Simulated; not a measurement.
# LaP (model cell, started as zinc blende): phonon inputs changed

Aim: a phonon run on LaP (model cell, started as zinc blende) at the usual settings, then tests of other inputs against it.

Method: DFT PBEsol, scalar-relativistic, plane waves, PAW; PAW set soft_1.

The structure was built from a prototype and need not be the compound's stable phase.

### 1. The starting structure

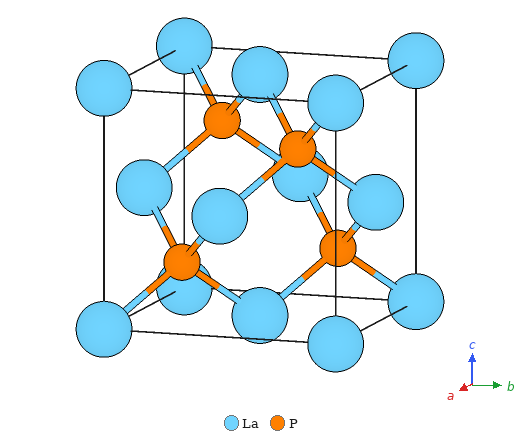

The starting structure, seen slightly off an axis (lanthanum blue, phosphorus orange). This picture shows the conventional cell, with its axes. Bonds to atoms that aren't drawn are left out. Some periodic images of atoms are drawn too.

### 2. Linear response at the zone centre

The cell comes from relaxations at this level that are not shown. The zone centre comes first: it holds the modes that light can see, as far as symmetry allows. The response to a homogeneous field gives the Born charges and the dielectric tensor, and its change with displacement the Raman tensors.

input.yaml reads:

```yaml
crystal:
  lattice:
    - [0.0, 3.273660043, 3.273660043]
    - [3.273660043, 0.0, 3.273660043]
    - [3.273660043, 3.273660043, 0.0]
  atoms:
    - { symbol: La, position: [0.0, 0.0, 0.0] }
    - { symbol: P, position: [0.25, 0.25, 0.25] }
kpoints:
  mp_grid: { grid: [8, 8, 8] }
hamiltonian:
  xc: pbesol
  pseudopotentials: { kind: paw, paw: { folder: soft_1 }, xc_functional: pbe }
scf:
  occupations: { method: fixed }
output:
  eigenvalues: true
phonons:
  method: dfpt
  dielectric: true
  rigid_motions: translations
  raman: true
```

The run is started by

```
$ dft run input.yaml --threads 4 --pin off --max-ram 10240MiB --backend cpu --events-out ev --progress --plain --runs-dir out
```

Numbers of over 12 decimals in the logs are rounded to 6 here.

What it wrote:

```text
Engine: dft, aarch64-unknown-linux-gnu
Pseudopotentials: kind: paw
Pseudopotential: La, paw, valence charge 11, recommended cutoff 420 eV (normal), soft_1/La.paw
Pseudopotential: P, paw, valence charge 5, recommended cutoff 420 eV (normal), soft_1/P.paw
Functional definition: PBEsol
  exchange = pbesol_x
  correlation = pbesol_c
Crystal: 2 atoms, lattice volume = 70.167 Å³
Basis set: ecut = 420 eV, 1363 PW (Γ), exchange–correlation on 64×64×64 points (8 copies of the dense FFT grid, shifted against one another)
Bands: 12, of which v1, the nominal top of the filled ones, is band 8 counted from 1 (7 counted from 0)
Symmetry: 24 space group operations
k-points: 95 of 512 (irreducible under 4 space group operations, time reversal used)
Non-local potential: La, projectors of the file, l = 0: 3, l = 1: 2, l = 2: 2, l = 3: 3
Non-local potential: P, projectors of the file, l = 0: 2, l = 1: 2, l = 2: 1
PAW form: soft (Blöchl's): semilocal exchange-correlation on the pseudo side does not see the compensation charge
PAW frozen core: La, regenerated for the run's functional, and the local potential with it (the file was generated under x = pbe(κ = 0.804, μ = 0.219515), c = pbe(β = 0.066725))
PAW frozen core: P, regenerated for the run's functional, and the local potential with it (the file was generated under x = pbe(κ = 0.804, μ = 0.219515), c = pbe(β = 0.066725))
PAW one-centre angular grid: La, 590 points (default); XC on 64 Gauss nodes
PAW one-centre angular grid: P, 110 points (default); XC on 64 Gauss nodes
Initial density: superposition of atomic densities (chi_scale 0.1, normalization cell, long waves kept (reshape's long-wave potential 0.00 eV rms))
Initial wavefunctions: pseudopotential atomic-orbital guess
Functional: x = pbesol(κ = 0.804, μ = 0.123457), c = pbesol(β = 0.046)
SCF iter   1: F=—  HF=-6903.937676 eV  |F-HF|=—  |Δ(HF+E_count)|=         —  Δρ=2.96e-2  dr2=1.38e0  ethr=3.10e-3  ⟨swp⟩=5.3  Hψ=5958  notcnv=0  defer=75
preconditioner: auto → none  [insulator: Δε(μ)=1.968 eV  Ē_g=10.888 eV  n_scr=14 (ndim 8)  ℏωp=16.6 eV  f_vac=0.000  ε∞_Penn≈3.3]
SCF iter   2: F=—  HF=-6903.586033 eV  |F-HF|=—  |Δ(HF+E_count)|=   3.52e-1  Δρ=1.45e-2  dr2=1.90e-1  ethr=3.10e-3  ⟨swp⟩=2.8  Hψ=2661  notcnv=0  defer=99
SCF iter   3: F=—  HF=-6903.551854 eV  |F-HF|=—  |Δ(HF+E_count)|=   3.42e-2  Δρ=6.67e-3  dr2=4.69e-2  ethr=1.19e-3  ⟨swp⟩=3.9  Hψ=2259  notcnv=0  defer=166
SCF iter   4: F=—  HF=-6903.544939 eV  |F-HF|=—  |Δ(HF+E_count)|=   6.92e-3  Δρ=1.59e-3  dr2=1.42e-3  ethr=2.93e-4  ⟨swp⟩=3.1  Hψ=2064  notcnv=0  defer=158
SCF iter   5: F=—  HF=-6903.545495 eV  |F-HF|=—  |Δ(HF+E_count)|=   5.56e-4  Δρ=3.17e-4  dr2=6.24e-5  ethr=8.88e-6  ⟨swp⟩=3.7  Hψ=2629  notcnv=0  defer=182
SCF iter   6: F=—  HF=-6903.545516 eV  |F-HF|=—  |Δ(HF+E_count)|=   2.16e-5  Δρ=1.57e-4  dr2=2.97e-5  ethr=3.90e-7  ⟨swp⟩=2.7  Hψ=2178  notcnv=0  defer=182
SCF iter   7: F=—  HF=-6903.545508 eV  |F-HF|=—  |Δ(HF+E_count)|=   8.36e-6  Δρ=4.90e-5  dr2=2.74e-6  ethr=1.86e-7  ⟨swp⟩=2.0  Hψ=1663  notcnv=0  defer=182
SCF iter   8: F=—  HF=-6903.545507 eV  |F-HF|=—  |Δ(HF+E_count)|=   6.83e-7  Δρ=7.81e-6  dr2=7.42e-8  ethr=1.71e-8  ⟨swp⟩=2.6  Hψ=1827  notcnv=0  defer=121
SCF iter   9: F=—  HF=-6903.545507 eV  |F-HF|=—  |Δ(HF+E_count)|=   9.16e-8  Δρ=8.80e-7  dr2=9.05e-10  ethr=4.64e-10  ⟨swp⟩=2.6  Hψ=2063  notcnv=0  defer=106
SCF iter  10: F=-6903.545507 eV  HF=-6903.545507 eV  |F-HF|=3.27e-11  |Δ(HF+E_count)|=  3.90e-10  Δρ=1.58e-7  dr2=3.95e-11  ethr=1.00e-12  ⟨swp⟩=12.4  Hψ=9220  notcnv=0
SCF 1 converged in 10 iterations: F = -6903.545507 eV  dr2 = 3.95e-11
  greatest PAW one-centre occupation: 0.971 electrons in one spin orbital (limit 2), on the La atom at site 0 (counted from 0), in its partial waves of l = 0
DFPT response loops at Γ: preconditioner auto → none (the input reference at scf.mixing.eps_inf says where Resta's filter doesn't serve); β = 0.50; Broyden in place of MSR1
── the response to a field inside a basis, on 8×8×8 k-points: an SCF that follows is theirs, and a resumed run solves both again ──
Bands: 9, of which v1, the nominal top of the filled ones, is band 8 counted from 1 (7 counted from 0)
k-points: 60
Initial density: handed on by an earlier stage of this run
Initial wavefunctions: pseudopotential atomic-orbital guess (no wavefunctions were taken with the density)
Eigensolver: Dense (60 Hₖ)
SCF iter   1: F=—  HF=-6903.544313 eV  |F-HF|=—  |Δ(HF+E_count)|=         —  Δρ=2.57e-5  dr2=1.20e-7  ethr=1.00e-1
preconditioner: auto → none  [insulator: Δε(μ)=1.442 eV  Ē_g=10.090 eV  n_scr=14 (ndim 8)  ℏωp=16.6 eV  f_vac=0.001  ε∞_Penn≈3.7]
SCF iter   2: F=—  HF=-6903.544313 eV  |F-HF|=—  |Δ(HF+E_count)|=   3.69e-7  Δρ=1.30e-5  dr2=3.10e-8  ethr=7.49e-10
SCF iter   3: F=—  HF=-6903.544313 eV  |F-HF|=—  |Δ(HF+E_count)|=   1.02e-7  Δρ=5.95e-6  dr2=9.32e-9  ethr=1.94e-10
SCF iter   4: F=-6903.544313 eV  HF=-6903.544313 eV  |F-HF|=4.64e-11  |Δ(HF+E_count)|=   2.72e-8  Δρ=2.17e-7  dr2=2.67e-11  ethr=5.83e-11
SCF 1 converged in 4 iterations: F = -6903.544313 eV  dr2 = 2.67e-11
DFPT response loops at Γ: mixed as the last ones told, above
DFPT response loops at Γ: mixed as the last ones told, above
SCF converged after 10 iterations
Free energy (F): -6903.545507 eV
Harris-Foulkes:  -6903.545507 eV  (|F-HF|=3.27e-11)
Internal energy: -6903.545507 eV  (E = F + TS)
E sigma→0 (E₀):  -6903.545507 eV
Fermi energy:    5.851587 eV
--- Per-component energies (eV) ---
  E_band       = -84.519291
  E_kinetic    = 253.610680
  E_local      = -548.280828  (includes V_loc(G=0)·N_el)
  E_nonlocal   = 122.170143
  E_hartree    = 187.741677
  E_xc         = -213.369662
  E_vxc        = -204.826982  (∫ρ·V_xc dr)
  E_paw        = -5872.527510  (= ΣΔE_a)
  E_vpaw       = -82.675603  (= ΣTr[D̂ρ^β])
  E_aug_tail   = -0.000001  (compensation charges beyond the density's cutoff)
  E_ewald      = -833.105139
  E_core_change = 0.215132  (= ΣΔE_core)
  E_smearing   = -0.000000  (= −TS)
  E_closure    = 0.000000  (closes the sum)
  Σ components = -6903.545507   (vs F -6903.545507, Δ=0.00e0)
--- Band table (eV; the first three rows and the last of 95) ---
  k-point 0: bands = [... 4 lower, -2.6109, 4.5322, 4.5322, 4.5322, 7.5146, 8.7197, 8.7197, 8.7197]
  k-point 1: bands = [... 4 lower, -2.5077, 4.4214, 4.6030, 4.6030, 7.8033, 8.5838, 8.5838, 8.7031]
  k-point 2: bands = [... 4 lower, -2.2749, 4.3514, 4.7623, 4.7623, 8.1926, 8.4471, 8.4471, 8.6725]
  k-point 94: bands = [... 4 lower, -1.7551, 4.6238, 4.8154, 5.8516, 7.2563, 8.3763, 8.6036, 8.7050]
--- Phonons (Γ-DFPT): 2 representative perturbations + reference, on 95 of 512 k-points (Σ response iterations 6) ---
  k mesh reduced under 4 symmetry operations, with k and −k counted as one. Each operation leaves every solved perturbation unchanged. A smaller set is not considered because the run solves the response to a homogeneous field
  ASR residual: 1.417e-4 → 0.000e0 eV/Å²; symmetrization residual: 4.354e-7 eV/Å²
  ASR residual per site (eV/Å²): 5.87e-5 1.42e-4
  Γ frequencies (cm⁻¹): 0.00 0.00 0.00 239.56 239.56 239.56
  ε∞ (high-frequency dielectric tensor):
        8.573368     0.000000    -0.000000
        0.000000     8.573368    -0.000000
       -0.000000    -0.000000     8.573368
  ε⁰ (static dielectric tensor: ions relaxed, cell fixed):
       13.586192    -0.000000     0.000000
       -0.000000    13.586192     0.000000
        0.000000     0.000000    13.586192
  ε⁰ − ε∞ (ionic part):
        5.012823    -0.000000     0.000000
       -0.000000     5.012823     0.000000
        0.000000     0.000000     5.012823
  softest optical mode at Γ: 239.56 cm⁻¹; the repairs (sum rule, projections) moved no ω² at Γ by more than (1.13 cm⁻¹)²
  Born effective charges Z* (e; rows j = field, columns β = displacement):
    site 0:
         3.22325    0.00000    0.00000
        -0.00000    3.22325    0.00000
         0.00000    0.00000    3.22325
    site 1:
        -3.22325   -0.00000   -0.00000
         0.00000   -3.22325   -0.00000
        -0.00000   -0.00000   -3.22325
  Z* charge neutrality: 1.211e-3 e pre-enforcement
  solved inside a basis spanned on kpoints, on 8×8×8 k-points transformed towards the longest dipole: ε∞ is read to err by 2.6e-2, Z* by 1.2e-2 e (field_mesh: kpoints solves on kpoints); Z* is corrected for what the basis lacks
  Raman tensors (in the event stream and the table raman_tensors.tsv): an entry may err by 2.6e-1 Å², one of the second-order susceptibility by 5.6e0 pm/V (basis, points and sum rule); their sum over the sites missed zero by 7.260e-5 Å² ahead of its enforcement
  optical modes at Γ without the LO–TO term, one row a degenerate level:
      ω (cm⁻¹)  modes    IR ((D/Å)²/amu)  static Raman (Å⁴/amu)  depolarisation
        239.56      3            28.3921               712.2114           0.750
  optical modes at Γ + LO–TO along q̂ = [1.0000, 0.0000, 0.0000]:
      ω (cm⁻¹)  modes    IR ((D/Å)²/amu)  static Raman (Å⁴/amu)  depolarisation
        239.56      2            18.9280               474.8076           0.750
        301.57      1             9.4640               433.4826           0.750
  optical modes at Γ + LO–TO along q̂ = [0.0000, 1.0000, 0.0000]:
      ω (cm⁻¹)  modes    IR ((D/Å)²/amu)  static Raman (Å⁴/amu)  depolarisation
        239.56      2            18.9280               474.8076           0.750
        301.57      1             9.4640               433.4826           0.750
  optical modes at Γ + LO–TO along q̂ = [0.0000, 0.0000, 1.0000]:
      ω (cm⁻¹)  modes    IR ((D/Å)²/amu)  static Raman (Å⁴/amu)  depolarisation
        239.56      2            18.9280               474.8076           0.750
        301.57      1             9.4640               433.4826           0.750
```

Elapsed: 60 s, on 4 threads of Arm Neoverse V2, shared host; peak memory 0.84 GiB.

Reading the cycles: dr2 is the Hartree energy of the density residual (eV), the measure of convergence; HF is the Harris–Foulkes estimate of the energy, which meets the free energy F at convergence.

Numbers from this step:

| Quantity | Value |
| --- | --- |
| gap on the k-mesh | 1.405 eV |
| volume per atom | 35.08 Å³ |
| sum-rule residual before enforcement | 1.42e-4 eV/Å² |
| miss of the charge sum rule | 0.001211 e |
| estimated error of the dielectric tensor | 0.02646 |
| estimated error of the Born charges | 0.01238 e |
| point group | -43m |
| highest optical mode at the zone centre (no LO-TO term) | 239.6 cm⁻¹ |
| lowest optical zone-centre mode | 239.6 cm⁻¹ |
| mean high-frequency dielectric constant | 8.573 |
| largest Born charge (third of the trace) | 3.223 e |
| mean static dielectric constant | 13.59 |
| top of the zone-centre spectrum with the field | 301.6 cm⁻¹ |

Without the LO-TO term. Patterns of degenerate modes are one choice out of their space. The modes at Γ (shares of kinetic energy by element, %):

| mode | frequency (cm⁻¹) | symmetry | La % | P % |
| --- | --- | --- | --- | --- |
| 1 | 0.0 | acoustic | 82 | 18 |
| 2 | 0.0 | acoustic | 82 | 18 |
| 3 | 0.0 | acoustic | 82 | 18 |
| 4 | 239.6 | T2 | 18 | 82 |
| 5 | 239.6 | T2 | 18 | 82 |
| 6 | 239.6 | T2 | 18 | 82 |

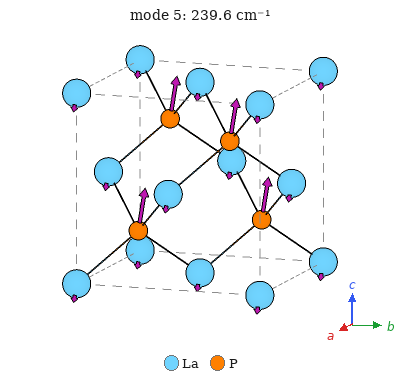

Displacement patterns of mode 5 at Γ; arrows are exaggerated. Bonds to atoms that aren't drawn are left out. Some periodic images of atoms are drawn too.

Before it was imposed, the acoustic sum rule was missed by 1.4e-4 eV/Å² and the charge sum rule by 0.0012 e. Small misses are needed for a sound result but don't prove that mesh and cutoff are converged. The lowest optical mode is real, 240 cm⁻¹.

### 3. The dispersion

Stability and thermal properties need the whole zone. Linear response on a 4×4×4 q mesh gives force constants as far as a supercell of that size would, and the tensors from the zone-centre run are typed in so that the long-range dipole term is interpolated apart.

input.yaml, the sections that differ from step 2:

```yaml
phonons:
  method: dfpt
  qmesh: [4, 4, 4]
  temperatures: { t_max: 1000, t_step: 50 }
  qpath:
    path:
      - [[0.0, 0.0, 0.0], [-0.5, -0.5, 0.0], [-0.375, -0.375, 0.25]]
      - [[-0.375, 0.0, 0.375], [0.0, 0.0, 0.0], [0.0, 0.0, 0.5], [-0.5, -0.25, 0.25], [-0.5, -0.5, 0.0]]
    npoints: 10
  non_analytic_term:
    high_frequency_dielectric_tensor: [[8.5734, 0.0, 0.0], [0.0, 8.5734, 0.0], [0.0, 0.0, 8.5734]]
    born_effective_charges:
      - { species: La, tensor: [[3.2232, 0.0, 0.0], [0.0, 3.2232, 0.0], [0.0, 0.0, 3.2232]] }
      - { species: P, tensor: [[-3.2232, 0.0, 0.0], [0.0, -3.2232, 0.0], [0.0, 0.0, -3.2232]] }
    source: "zone-centre run at this cell"
# crystal, kpoints, hamiltonian, scf, output: as in step 2
```

What it wrote:

```text
Warning: phonons: the dynamical matrix that this run interpolates holds no multipole term above the dipole-dipole one, and a site of this crystal is no centre of inversion, so its interpolated transverse optical and acoustic branches and sound speeds can stay off near Gamma, and the density of states and the thermodynamics with them. What a run solves at a wave vector of phonons.qpoints, Gamma apart, where the deck admits one, is free of this, and under fd what a larger phonons.supercell samples
[...]
Crystal: 2 atoms, lattice volume = 70.167 Å³
Basis set: ecut = 420 eV, 1363 PW (Γ), exchange–correlation on 64×64×64 points (8 copies of the dense FFT grid, shifted against one another)
Bands: 12, of which v1, the nominal top of the filled ones, is band 8 counted from 1 (7 counted from 0)
Symmetry: 24 space group operations
k-points: 29 of 512 (time reversal used)
[...]
SCF iter   1: F=—  HF=-6903.937735 eV  |F-HF|=—  |Δ(HF+E_count)|=         —  Δρ=2.96e-2  dr2=1.38e0  ethr=3.10e-3  ⟨swp⟩=5.3  Hψ=1829  notcnv=0  defer=22
[...]
SCF iter  11: F=-6903.545507 eV  HF=-6903.545507 eV  |F-HF|=0.00e0  |Δ(HF+E_count)|=  9.09e-13  Δρ=1.21e-8  dr2=8.78e-14  ethr=1.00e-12  ⟨swp⟩=10.2  Hψ=2371  notcnv=0
SCF 1 converged in 11 iterations: F = -6903.545507 eV  dr2 = 8.78e-14
[...]
NSCF: frozen V_eff on 29 k-points
[...]
DFPT response loops at q = (0, 0, 0) (fractional): preconditioner auto → none (the input reference at scf.mixing.eps_inf says where Resta's filter doesn't serve); β = 0.50; Broyden in place of MSR1
[...]
SCF converged after 11 iterations
Free energy (F): -6903.545507 eV
[...]
Internal energy: -6903.545507 eV  (E = F + TS)
E sigma→0 (E₀):  -6903.545507 eV
Fermi energy:    5.851586 eV
[...]
--- Band table (eV; the first three rows and the last of 29) ---
  k-point 0: bands = [... 4 lower, -2.6109, 4.5322, 4.5322, 4.5322, 7.5146, 8.7197, 8.7197, 8.7197]
  k-point 1: bands = [... 4 lower, -2.5077, 4.4214, 4.6030, 4.6030, 7.8033, 8.5838, 8.5838, 8.7031]
  k-point 2: bands = [... 4 lower, -2.2749, 4.3514, 4.7623, 4.7623, 8.1926, 8.4471, 8.4471, 8.6725]
  k-point 28: bands = [... 4 lower, -1.7551, 4.6238, 4.8154, 5.8516, 7.2563, 8.3763, 8.6036, 8.7050]
--- Phonons (Γ-DFPT): 2 representative perturbations + reference (Σ response iterations 6) ---
  ASR residual: 1.163e-5 → 0.000e0 eV/Å²; symmetrization residual: 6.696e-7 eV/Å²
  ASR residual per site (eV/Å²): 1.16e-5 9.99e-6
  Γ frequencies (cm⁻¹): 0.00 0.00 0.00 239.56 239.56 239.56
--- Phonons (arbitrary-q DFPT): 8 irreducible q on the 4×4×4 mesh ---
  q = [0.0000, 0.0000, 0.0000] (star 1, of the zone-centre solve; hermiticity 2.51e-7, symmetrization 8.67e-13): -0.00 0.00 0.00 239.56 239.56 239.56
  q = [0.0000, 0.0000, 0.2500] (star 8, 2 solved perturbations on 288 of 512 k-point pairs; hermiticity 2.40e-7, symmetrization 5.03e-13): 18.64 18.64 83.41 236.22 236.22 290.36
[...]
q = [0.0000, 0.2500, 0.2500] (star 6, 4 solved perturbations in 528 linear systems a pass and spin channel, the states on 164 of 512 k-point pairs; hermiticity 4.03e-7, symmetrization 4.98e-14): 37.03 37.03 88.18 229.78 229.78 291.03
[...]
sum rule: each row above includes the acoustic sum rule's correction from the zone centre's row sums; it moved no ω² by more than (0.30 cm⁻¹)²
  mesh force constants: q→R imaginary residual 1.79e-18; ASR residual 1.163e-5 → 0.000e0 eV/Å²; symmetrization residual 1.998e-15 eV/Å²
  interpolated dispersion: 63 rows × 6 modes
  density of states and harmonic sums: on the 16×16×16 q-mesh, interpolated from the force constants of a 4×4×4 supercell (with the dipole–dipole term of supplied tensors)
  largest difference from the sums on the solved wave vectors: F 6.13e-3 eV, S 8.93e-6 and C_V 2.79e-6 eV/K
  zero-point energy: 0.058848 eV/cell   skipped modes (ω ≤ 0): 10, of them read as no rigid motion or as one in doubt: 7 (1.367e-2 modes/cell left out, lowest -4.89 cm⁻¹)   left out of the sums: 2.40e-3 of the cell's modes: C_V's classical limit lies that fraction below 3 k_B per atom; for a crystal, a wire or a layer, F and S can be off by more, and a phonons.interpolated_qmesh denser along its periods is the remedy for the sampling
```

Run time: 1.7 min. Hardware: 4 threads; peak memory 1.3 GiB.

Numbers from this step:

```yaml
sum_rule_residual_before_enforcement: 1.16e-5 eV/Å²
lowest_frequency_on_the_path: -4.391 cm⁻¹
highest_frequency_on_the_path_or_at_a_solved_wavevector: 301.6 cm⁻¹
lowest_mode_on_the_q_mesh_acoustic_modes_at_gamma_apart: 18.64 cm⁻¹
```

Frequencies (cm⁻¹) solved at each irreducible wavevector; negative means imaginary. Frequencies by wavevector, by row:

| q in reciprocal lattice units | star | mode 1 | mode 2 | mode 3 | mode 4 | mode 5 | mode 6 |
| --- | --- | --- | --- | --- | --- | --- | --- |
| 0 0 0 | 1 | 0 | 0 | 0 | 239.6 | 239.6 | 239.6 |
| 0 0 0.25 | 8 | 18.6 | 18.6 | 83.4 | 236.2 | 236.2 | 290.4 |
| 0 0 -0.5 | 4 | 27.8 | 27.8 | 131.8 | 232.7 | 232.7 | 270.8 |
| 0 0.25 0.25 | 6 | 37 | 37 | 88.2 | 229.8 | 229.8 | 291 |
| 0 0.25 -0.5 | 24 | 46.5 | 72.9 | 124.7 | 225.4 | 229 | 271.1 |
| 0 0.25 -0.25 | 12 | 32.6 | 73.4 | 111 | 231.9 | 231.9 | 274.7 |
| 0 -0.5 -0.5 | 3 | 60 | 60 | 138.8 | 218 | 218 | 272 |
| 0.25 -0.5 -0.25 | 6 | 73.7 | 81.1 | 128.4 | 219.6 | 232.5 | 262.6 |

Symmetry leaves 8 wavevectors to solve. The lowest mode among them, the acoustic zeros apart, lies at q = (0, 0, 0.25) and is real, 18.6 cm⁻¹.

(Part 1 of 3 ends here.)

[Logs are printed without paths, hosts, clocks, repeated set-up lines and the standing remarks that a program may print on its own settings, such as how far it seeks lower states.]

[Hosts, paths, dates, database ids (printed as entryN), source tags and the programs' standing remarks are cut or masked in the printed files.]
